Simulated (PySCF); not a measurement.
**C₄H₁₂N₂Si (SMILES N[SiH2]NC1CCC1): density, localisation and related maps**

```xyz
19

N     3.5268    0.4050    0.6851
Si    2.2145    0.1092   -0.3895
N     0.7113   -0.0162    0.4507
C    -0.5082   -0.4464   -0.1593
C    -1.4618    0.6236   -0.7441
C    -2.6331   -0.0516   -0.0154
C    -1.6364   -0.8979    0.7906
H     3.6840   -0.2401    1.4416
H     3.7075    1.3445    0.9952
H     2.4284   -1.2032   -0.9958
H     2.2907    1.2075   -1.3620
H     0.5339    0.6371    1.2019
H    -0.2574   -1.2095   -0.8975
H    -1.2381    1.6179   -0.3608
H    -1.5260    0.6685   -1.8288
H    -3.2778    0.6062    0.5640
H    -3.2503   -0.6516   -0.6804
H    -1.4874   -0.5266    1.8034
H    -1.8304   -1.9671    0.8335
```

Geometry: GFN2-xTB.

These are results of wB97X-D/def2-SVPD, SCF density, gas phase in PySCF, not measurements.

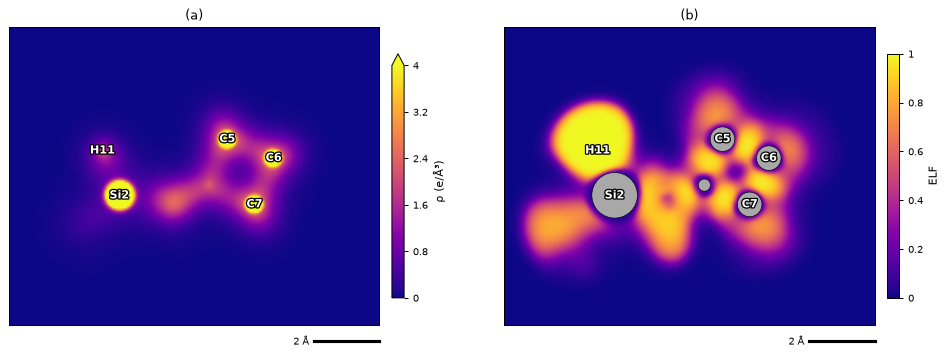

Figure 1. (a) electron density; (b) electron localisation function on the plane of atoms C5, C6 and C7. Grey discs cover the atomic cores in the ELF map.

Question: Read the bonding off the picture.

Answer: The section cuts through Si, C and H sites.
C–C (1.54 Å): ρ is about 1.6 e/Å³ halfway; the ELF peaks at about 0.95 between the atoms (a covalent bond).
Si–H (1.47 Å): the density is about 0.79 e/Å³ at the midpoint; the ELF climbs to about 1 towards the hydrogen, as it does in any bond to H.
The ELF also peaks beside N3, away from the bonds: lone-pair regions.

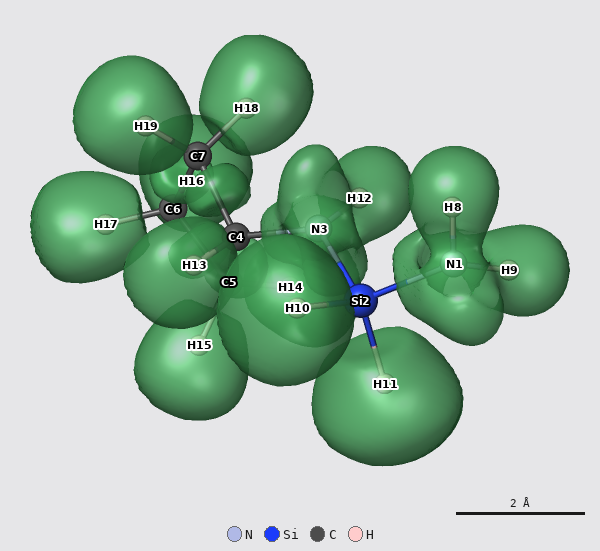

Figure 2. Isosurface of the electron localisation function at 0.75 (green), seen at an oblique angle. Core shells and regions of very low density are left out.

Question: Describe the localisation domains.

Answer: The ELF exceeds this value in four regions between bonded C–C atoms (shared pairs), nine regions around hydrogen nuclei and two joined regions spread over several atoms (H, N), in which their bonds and any lone pairs are merged. Along the contacts the grid gives the following. C–N (1.43 Å): the ELF peaks at about 0.95 between the atoms (a covalent bond).

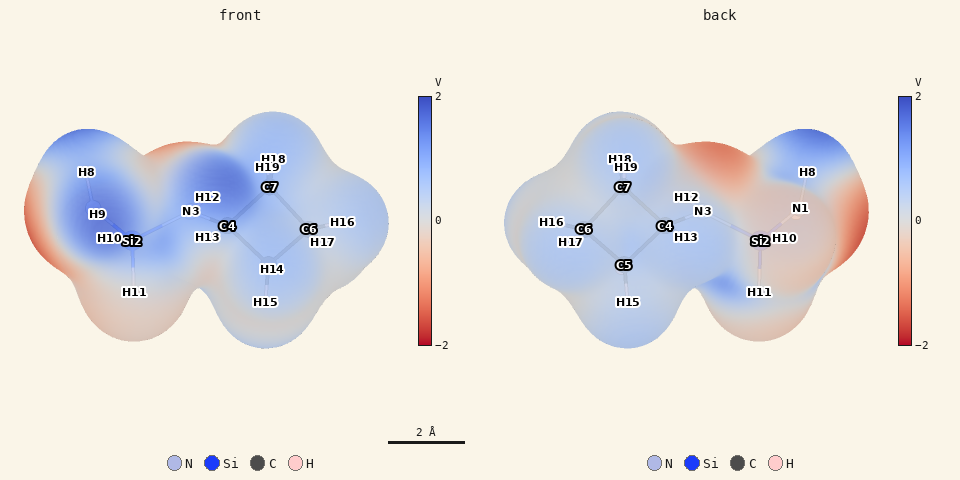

Figure 3. The electrostatic potential painted on the density surface at 0.002 e/bohr³, seen from the front and from behind; red is negative and blue positive.

Question: Describe the electrostatic potential map.

Answer: The most negative region (about −1.4 V, or −32 kcal/mol for a unit charge) lies over N1, the most positive (about +1.6 V, or +37 kcal/mol for a unit charge) over H8, H9 and H12. N1 is a likely acceptor of a hydrogen bond.

Question: How polar is the molecule by this calculation?

Answer: Its dipole moment is 1.68 D.

The TDDFT wB97X-D/def2-SVPD run behind this (19 atoms in its input) took 41 s of wall time on one thread (processor not recorded).
